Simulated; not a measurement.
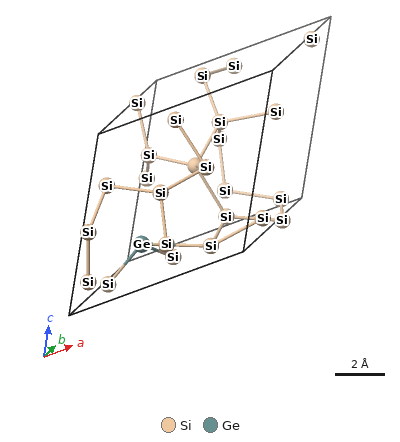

Fig. 1: The starting structure (ball-and-stick view of the cell of the calculation, seen slightly off an axis). An atom can appear more than once, as a periodic image.

# GeSi₁₆: molecular dynamics (part 1 of 3)

GeSi₁₆ (defect cell, 17 atoms in the cell), computed with DFT PBE, scalar-relativistic, plane waves, PAW, PAW set soft_1, no spin polarisation.

It belongs to a series of runs on one base structure; here: dynamics from the last frame of the run before.

### Input
```yaml
accuracy: low
crystal:
  lattice:
    - [0.0, 5.43, 5.43]
    - [5.43, 0.0, 5.43]
    - [5.43, 5.43, 0.0]
  atoms:
    - { symbol: Si, position: [-0.10932622, -0.05255875, 0.04700843] }
    - { symbol: Si, position: [0.0297202, 0.18184176, 0.12030557] }
    - { symbol: Si, position: [0.04079761, -0.01623937, 0.44964646] }
    - { symbol: Si, position: [0.06710346, 0.11743559, 0.65841856] }
    - { symbol: Si, position: [0.01861688, 0.62281466, -0.01915081] }
    - { symbol: Si, position: [0.37223639, 0.67913487, -0.00960662] }
    - { symbol: Si, position: [-0.08446457, 0.48115166, 0.65895479] }
    - { symbol: Si, position: [0.1348477, 0.64253057, 0.64528631] }
    - { symbol: Si, position: [0.46046536, -0.00973004, -0.07975985] }
    - { symbol: Si, position: [0.52286681, 0.00619135, 0.20644104] }
    - { symbol: Si, position: [0.44156457, -0.01365287, 0.52645482] }
    - { symbol: Si, position: [0.67364292, 0.05504197, 0.56368823] }
    - { symbol: Si, position: [0.70339599, 0.30782054, 0.04479124] }
    - { symbol: Si, position: [0.67506482, 0.61737622, 0.12487479] }
    - { symbol: Si, position: [0.48777289, 0.44893138, 0.52136091] }
    - { symbol: Si, position: [0.54536405, 0.60736806, 0.69383388] }
    - { symbol: Ge, position: [0.25780649, 0.37581775, 0.19117486] }
basis:
  ecutwfc: 420.0
kpoints:
  mp_grid: { grid: [2, 2, 2] }
hamiltonian:
  xc: pbe
  pseudopotentials: { kind: paw, paw: { folder: soft_1 } }
scf:
  occupations: { method: fermi_dirac, width: 0.02 }
  lower_state_search: "off"
md:
  timestep: 3.0
  n_steps: 220
  ensemble: nvt_langevin
  temperature: 2100.0
  initial_velocities: maxwell_boltzmann
  seed: 37550
  friction: 0.02
```

Machine: 1 thread of Arm Neoverse V2, 24 GiB of memory available, shared host.

Run as:
```bash
dft run input.yaml --threads 1 --pin off --max-ram 3072MiB --backend cpu --events-out ev --progress --plain --runs-dir out
```

### Log
```
Warning: md: disabling space-group detection — thermal motion breaks the input geometry's symmetry, so no spatial operation reduces the k-mesh or symmetrises the density; time reversal is kept, so that k and −k are solved as one point where they differ and the mesh holds both, and exact exchange and, on two spinor components, a DFT+U term hold to it where the run has them: on two components no moment then forms, and a state that bears one, which a typed moment (crystal.atoms[].spin; refused beside efield: under a hybrid functional) reaches, can lie lower, under hf by electronvolts; crystal.symmetry.detect: false (a key that needs symmetry detection or time reversal refuses this as the deck is read) with time_reversal: false beside it drops time reversal too
Engine: dft, aarch64-unknown-linux-gnu
Pseudopotentials: kind: paw
Pseudopotential: Si, paw, valence charge 4, recommended cutoff 420 eV (normal), [file]
Pseudopotential: Ge, paw, valence charge 14, recommended cutoff 420 eV (normal), [file]
Functional definition: PBE
  parameter kappa = 0.804
  parameter beta = 0.06672455060314922
  exchange = pbe_x(kappa = kappa, mu = beta*pi^2/3)
  correlation = pbe_c(beta = beta)
Crystal: 17 atoms, lattice volume = 320.206 Å³
Basis set: ecut = 420 eV, 6231 PW (Γ), exchange–correlation on 108×108×108 points (8 copies of the dense FFT grid, shifted against one another)
Bands: 56, of which v1, the nominal top of the filled ones, is band 39 counted from 1 (38 counted from 0)
Symmetry: 1 space group operations
k-points: 8
Non-local potential: Si, projectors of the file, l = 0: 2, l = 1: 2, l = 2: 1
Non-local potential: Ge, projectors of the file, l = 0: 2, l = 1: 2, l = 2: 3, l = 3: 1
PAW form: soft (Blöchl's): semilocal exchange-correlation on the pseudo side does not see the compensation charge
PAW one-centre angular grid: Si, 110 points (default); XC on 64 Gauss nodes
PAW one-centre angular grid: Ge, 590 points (default); XC on 64 Gauss nodes
Initial density: superposition of atomic densities (chi_scale 0.1, normalization cell, long waves kept (reshape's long-wave potential 0.02 eV rms))
Initial wavefunctions: pseudopotential atomic-orbital guess
Functional: x = pbe(κ = 0.804, μ = 0.2195149727645171), c = pbe(β = 0.06672455060314922)
SCF iter   1: F=—  HF=-14461.027361 eV  |F-HF|=—  |Δ(HF+E_count)|=         —  Δρ=4.04e-2  dr2=7.03e0  ethr=3.10e-3  ⟨swp⟩=7.0  Hψ=2258  notcnv=0  defer=29
preconditioner: auto → Resta (q_TF=auto, 2.156 Å⁻¹)  ε∞=6.0  [insulator: Δε(μ)=0.081 eV  Ē_g=7.684 eV  σ=0.020 eV  W_gap=0.52  n_scr=58 (ndim 8)  ℏωp=17.1 eV  f_vac=0.000  D(μ)=8.19/eV (n_scr^D=58)  ε∞_Penn≈6.0]
SCF iter   2: F=—  HF=-14459.689494 eV  |F-HF|=—  |Δ(HF+E_count)|=    1.34e0  Δρ=2.22e-2  dr2=1.64e0  ethr=3.10e-3  ⟨swp⟩=3.5  Hψ=765  notcnv=0  defer=75
SCF iter   3: F=—  HF=-14459.328887 eV  |F-HF|=—  |Δ(HF+E_count)|=   3.61e-1  Δρ=4.09e-3  dr2=7.91e-2  ethr=2.11e-3  ⟨swp⟩=3.0  Hψ=744  notcnv=0  defer=75
SCF iter   4: F=—  HF=-14459.314381 eV  |F-HF|=—  |Δ(HF+E_count)|=   1.45e-2  Δρ=1.53e-3  dr2=1.13e-2  ethr=1.01e-4  ⟨swp⟩=2.9  Hψ=782  notcnv=0  defer=75
SCF iter   5: F=—  HF=-14459.312268 eV  |F-HF|=—  |Δ(HF+E_count)|=   2.11e-3  Δρ=6.08e-4  dr2=1.78e-3  ethr=1.44e-5  ⟨swp⟩=2.0  Hψ=746  notcnv=0  defer=75
SCF iter   6: F=—  HF=-14459.313385 eV  |F-HF|=—  |Δ(HF+E_count)|=   1.12e-3  Δρ=1.83e-4  dr2=1.98e-4  ethr=2.28e-6  ⟨swp⟩=2.0  Hψ=684  notcnv=0  defer=75
SCF iter   7: F=—  HF=-14459.313537 eV  |F-HF|=—  |Δ(HF+E_count)|=   1.52e-4  Δρ=4.45e-5  dr2=1.59e-5  ethr=2.54e-7  ⟨swp⟩=2.0  Hψ=597  notcnv=0  defer=75
SCF iter   8: F=—  HF=-14459.313514 eV  |F-HF|=—  |Δ(HF+E_count)|=   2.30e-5  Δρ=1.16e-5  dr2=7.64e-7  ethr=2.03e-8  ⟨swp⟩=2.0  Hψ=669  notcnv=0  defer=75
SCF iter   9: F=—  HF=-14459.313515 eV  |F-HF|=—  |Δ(HF+E_count)|=   6.07e-7  Δρ=3.77e-6  dr2=1.05e-7  ethr=9.79e-10  ⟨swp⟩=2.0  Hψ=630  notcnv=0  defer=75
SCF iter  10: F=-14459.313515 eV  HF=-14459.313515 eV  |F-HF|=6.28e-9  |Δ(HF+E_count)|=   4.52e-8  Δρ=1.09e-6  dr2=1.38e-8  ethr=2.18e-11  ⟨swp⟩=5.0  Hψ=1519  notcnv=0
SCF 1 converged in 10 iterations: F = -14459.313515 eV  dr2 = 1.38e-8
  greatest PAW one-centre occupation: 0.998 electrons in one spin orbital (limit 2), on the Ge atom at site 16 (counted from 0), in its partial waves of l = 2
md step     0: t =     0.00 fs  T =  1976.5 K  F+E_penalty+E_count = -14459.31351468 eV  E_kin = 4.343136 eV  (10 SCF iters)
Initial density: handed on by an earlier stage of this run
Initial wavefunctions: those handed on with the density
iter 1 solved again at ethr=7.33e-5 eV; its pass at ethr=3.10e-3 eV (dr2=5.72e-2 eV) is discarded
SCF iter   1: F=—  HF=-14459.391864 eV  |F-HF|=—  |Δ(HF+E_count)|=         —  Δρ=3.30e-3  dr2=6.81e-2  ethr=7.33e-5  ⟨swp⟩=6.5  Hψ=2420  notcnv=0
preconditioner: auto → Resta (q_TF=auto, 2.156 Å⁻¹)  ε∞=6.1  [insulator: Δε(μ)=0.121 eV  Ē_g=7.579 eV  σ=0.020 eV  W_gap=0.91  n_scr=58 (ndim 8)  ℏωp=17.1 eV  f_vac=0.000  D(μ)=2.04/eV (n_scr^D=8)  ε∞_Penn≈6.1]
SCF iter   2: F=—  HF=-14459.378943 eV  |F-HF|=—  |Δ(HF+E_count)|=   1.29e-2  Δρ=1.62e-3  dr2=9.03e-3  ethr=7.33e-5  ⟨swp⟩=4.5  Hψ=850  notcnv=0
SCF iter   3: F=—  HF=-14459.377201 eV  |F-HF|=—  |Δ(HF+E_count)|=   1.74e-3  Δρ=4.17e-4  dr2=4.19e-4  ethr=1.16e-5  ⟨swp⟩=2.8  Hψ=695  notcnv=0
SCF iter   4: F=—  HF=-14459.377198 eV  |F-HF|=—  |Δ(HF+E_count)|=   2.33e-6  Δρ=9.40e-5  dr2=3.05e-5  ethr=5.38e-7  ⟨swp⟩=3.0  Hψ=761  notcnv=0
SCF iter   5: F=—  HF=-14459.377190 eV  |F-HF|=—  |Δ(HF+E_count)|=   8.32e-6  Δρ=3.40e-5  dr2=5.04e-6  ethr=3.91e-8  ⟨swp⟩=2.0  Hψ=749  notcnv=0
SCF iter   6: F=—  HF=-14459.377156 eV  |F-HF|=—  |Δ(HF+E_count)|=   3.35e-5  Δρ=1.12e-5  dr2=6.05e-7  ethr=6.46e-9  ⟨swp⟩=2.0  Hψ=730  notcnv=0
SCF iter   7: F=—  HF=-14459.377157 eV  |F-HF|=—  |Δ(HF+E_count)|=   3.23e-7  Δρ=3.16e-6  dr2=6.30e-8  ethr=7.75e-10  ⟨swp⟩=2.6  Hψ=715  notcnv=0
SCF iter   8: F=-14459.377157 eV  HF=-14459.377157 eV  |F-HF|=6.22e-10  |Δ(HF+E_count)|=   4.06e-8  Δρ=8.48e-7  dr2=5.38e-9  ethr=2.18e-11  ⟨swp⟩=5.0  Hψ=1461  notcnv=0
SCF 2 converged in 8 iterations: F = -14459.377157 eV  dr2 = 5.38e-9
md step     1: t =     3.00 fs  T =  1968.1 K  F+E_penalty+E_count = -14459.37715675 eV  E_kin = 4.324779 eV  (8 SCF iters)
[... from here on the SCF iterations and repeated set-up lines of each step are left out, up to the last step ...]
md step     2: t =     6.00 fs  T =  2155.0 K  F+E_penalty+E_count = -14459.38430364 eV  E_kin = 4.735459 eV  (8 SCF iters)
md step     3: t =     9.00 fs  T =  1972.4 K  F+E_penalty+E_count = -14459.38416592 eV  E_kin = 4.334115 eV  (8 SCF iters)
md step     4: t =    12.00 fs  T =  1903.4 K  F+E_penalty+E_count = -14459.45537942 eV  E_kin = 4.182642 eV  (8 SCF iters)
md step     5: t =    15.00 fs  T =  2268.0 K  F+E_penalty+E_count = -14459.48927479 eV  E_kin = 4.983751 eV  (7 SCF iters)
md step     6: t =    18.00 fs  T =  1939.0 K  F+E_penalty+E_count = -14459.35723132 eV  E_kin = 4.260706 eV  (7 SCF iters)
md step     7: t =    21.00 fs  T =  1839.8 K  F+E_penalty+E_count = -14459.04561017 eV  E_kin = 4.042854 eV  (7 SCF iters)
md step     8: t =    24.00 fs  T =  1646.1 K  F+E_penalty+E_count = -14458.70388652 eV  E_kin = 3.617154 eV  (7 SCF iters)
md step     9: t =    27.00 fs  T =  1491.3 K  F+E_penalty+E_count = -14458.47604680 eV  E_kin = 3.277036 eV  (7 SCF iters)
md step    10: t =    30.00 fs  T =  1556.3 K  F+E_penalty+E_count = -14458.42957923 eV  E_kin = 3.419806 eV  (8 SCF iters)
md step    11: t =    33.00 fs  T =  1383.5 K  F+E_penalty+E_count = -14458.40435492 eV  E_kin = 3.040121 eV  (8 SCF iters)
md step    12: t =    36.00 fs  T =  1391.6 K  F+E_penalty+E_count = -14458.32581146 eV  E_kin = 3.058021 eV  (7 SCF iters)
md step    13: t =    39.00 fs  T =  1274.5 K  F+E_penalty+E_count = -14458.24989384 eV  E_kin = 2.800610 eV  (7 SCF iters)
md step    14: t =    42.00 fs  T =  1335.2 K  F+E_penalty+E_count = -14458.22681990 eV  E_kin = 2.933911 eV  (7 SCF iters)
md step    15: t =    45.00 fs  T =  1448.1 K  F+E_penalty+E_count = -14458.39925488 eV  E_kin = 3.182027 eV  (7 SCF iters)
md step    16: t =    48.00 fs  T =  1644.1 K  F+E_penalty+E_count = -14458.73699983 eV  E_kin = 3.612841 eV  (8 SCF iters)
md step    17: t =    51.00 fs  T =  1781.7 K  F+E_penalty+E_count = -14458.94747502 eV  E_kin = 3.915204 eV  (8 SCF iters)
md step    18: t =    54.00 fs  T =  1898.7 K  F+E_penalty+E_count = -14458.98589697 eV  E_kin = 4.172292 eV  (7 SCF iters)
md step    19: t =    57.00 fs  T =  2162.5 K  F+E_penalty+E_count = -14458.91395975 eV  E_kin = 4.752005 eV  (7 SCF iters)
md step    20: t =    60.00 fs  T =  1867.8 K  F+E_penalty+E_count = -14458.73634080 eV  E_kin = 4.104258 eV  (8 SCF iters)
md step    21: t =    63.00 fs  T =  1627.3 K  F+E_penalty+E_count = -14458.58389150 eV  E_kin = 3.575964 eV  (7 SCF iters)
md step    22: t =    66.00 fs  T =  1877.4 K  F+E_penalty+E_count = -14458.55627174 eV  E_kin = 4.125342 eV  (8 SCF iters)
md step    23: t =    69.00 fs  T =  1850.4 K  F+E_penalty+E_count = -14458.59854367 eV  E_kin = 4.066169 eV  (7 SCF iters)
md step    24: t =    72.00 fs  T =  1882.8 K  F+E_penalty+E_count = -14458.59744960 eV  E_kin = 4.137196 eV  (7 SCF iters)
md step    25: t =    75.00 fs  T =  2074.6 K  F+E_penalty+E_count = -14458.49702602 eV  E_kin = 4.558706 eV  (7 SCF iters)
md step    26: t =    78.00 fs  T =  2165.9 K  F+E_penalty+E_count = -14458.31418025 eV  E_kin = 4.759306 eV  (7 SCF iters)
md step    27: t =    81.00 fs  T =  1679.8 K  F+E_penalty+E_count = -14458.07260054 eV  E_kin = 3.691284 eV  (6 SCF iters)
md step    28: t =    84.00 fs  T =  1505.9 K  F+E_penalty+E_count = -14457.86902887 eV  E_kin = 3.309083 eV  (7 SCF iters)
md step    29: t =    87.00 fs  T =  1351.8 K  F+E_penalty+E_count = -14457.79658854 eV  E_kin = 2.970381 eV  (7 SCF iters)
md step    30: t =    90.00 fs  T =  1737.6 K  F+E_penalty+E_count = -14457.93366886 eV  E_kin = 3.818150 eV  (8 SCF iters)
md step    31: t =    93.00 fs  T =  1929.8 K  F+E_penalty+E_count = -14458.18935653 eV  E_kin = 4.240628 eV  (7 SCF iters)
md step    32: t =    96.00 fs  T =  1764.2 K  F+E_penalty+E_count = -14458.34958397 eV  E_kin = 3.876793 eV  (7 SCF iters)
md step    33: t =    99.00 fs  T =  2116.0 K  F+E_penalty+E_count = -14458.38168619 eV  E_kin = 4.649713 eV  (7 SCF iters)
md step    34: t =   102.00 fs  T =  1697.6 K  F+E_penalty+E_count = -14458.31820037 eV  E_kin = 3.730364 eV  (7 SCF iters)
md step    35: t =   105.00 fs  T =  2034.9 K  F+E_penalty+E_count = -14458.24859729 eV  E_kin = 4.471612 eV  (7 SCF iters)
md step    36: t =   108.00 fs  T =  1876.8 K  F+E_penalty+E_count = -14458.19185109 eV  E_kin = 4.124038 eV  (7 SCF iters)
md step    37: t =   111.00 fs  T =  1853.9 K  F+E_penalty+E_count = -14458.14974394 eV  E_kin = 4.073772 eV  (6 SCF iters)
md step    38: t =   114.00 fs  T =  1785.1 K  F+E_penalty+E_count = -14458.13596127 eV  E_kin = 3.922691 eV  (8 SCF iters)
md step    39: t =   117.00 fs  T =  1618.1 K  F+E_penalty+E_count = -14458.13632304 eV  E_kin = 3.555676 eV  (8 SCF iters)
md step    40: t =   120.00 fs  T =  1501.5 K  F+E_penalty+E_count = -14458.16079049 eV  E_kin = 3.299455 eV  (8 SCF iters)
md step    41: t =   123.00 fs  T =  1555.5 K  F+E_penalty+E_count = -14458.20117241 eV  E_kin = 3.418078 eV  (8 SCF iters)
md step    42: t =   126.00 fs  T =  1457.8 K  F+E_penalty+E_count = -14458.25239784 eV  E_kin = 3.203346 eV  (7 SCF iters)
md step    43: t =   129.00 fs  T =  1511.5 K  F+E_penalty+E_count = -14458.32319129 eV  E_kin = 3.321304 eV  (7 SCF iters)
md step    44: t =   132.00 fs  T =  1578.4 K  F+E_penalty+E_count = -14458.37445934 eV  E_kin = 3.468459 eV  (7 SCF iters)
md step    45: t =   135.00 fs  T =  1691.3 K  F+E_penalty+E_count = -14458.39085487 eV  E_kin = 3.716493 eV  (7 SCF iters)
md step    46: t =   138.00 fs  T =  1501.6 K  F+E_penalty+E_count = -14458.34731352 eV  E_kin = 3.299754 eV  (7 SCF iters)
md step    47: t =   141.00 fs  T =  1430.4 K  F+E_penalty+E_count = -14458.30349197 eV  E_kin = 3.143262 eV  (7 SCF iters)
md step    48: t =   144.00 fs  T =  1422.8 K  F+E_penalty+E_count = -14458.30655321 eV  E_kin = 3.126585 eV  (7 SCF iters)
md step    49: t =   147.00 fs  T =  1669.8 K  F+E_penalty+E_count = -14458.35919327 eV  E_kin = 3.669326 eV  (7 SCF iters)
md step    50: t =   150.00 fs  T =  1613.3 K  F+E_penalty+E_count = -14458.40957482 eV  E_kin = 3.545126 eV  (8 SCF iters)
md step    51: t =   153.00 fs  T =  1390.3 K  F+E_penalty+E_count = -14458.41928283 eV  E_kin = 3.055065 eV  (7 SCF iters)
md step    52: t =   156.00 fs  T =  1414.6 K  F+E_penalty+E_count = -14458.39540406 eV  E_kin = 3.108480 eV  (7 SCF iters)
md step    53: t =   159.00 fs  T =  1370.6 K  F+E_penalty+E_count = -14458.35677746 eV  E_kin = 3.011709 eV  (7 SCF iters)
md step    54: t =   162.00 fs  T =  1228.9 K  F+E_penalty+E_count = -14458.35550402 eV  E_kin = 2.700306 eV  (7 SCF iters)
md step    55: t =   165.00 fs  T =  1562.8 K  F+E_penalty+E_count = -14458.30958414 eV  E_kin = 3.434133 eV  (7 SCF iters)
md step    56: t =   168.00 fs  T =  1607.6 K  F+E_penalty+E_count = -14458.12749378 eV  E_kin = 3.532489 eV  (7 SCF iters)
md step    57: t =   171.00 fs  T =  1696.6 K  F+E_penalty+E_count = -14457.91803177 eV  E_kin = 3.728167 eV  (7 SCF iters)
md step    58: t =   174.00 fs  T =  1811.4 K  F+E_penalty+E_count = -14457.78372564 eV  E_kin = 3.980377 eV  (7 SCF iters)
md step    59: t =   177.00 fs  T =  1803.1 K  F+E_penalty+E_count = -14457.85728786 eV  E_kin = 3.962193 eV  (6 SCF iters)
```

The PBE dynamics run behind this (17 atoms in its input) took 23 min of wall time on one thread of Arm Neoverse V2. The machine was shared with other jobs. The program was a development build.
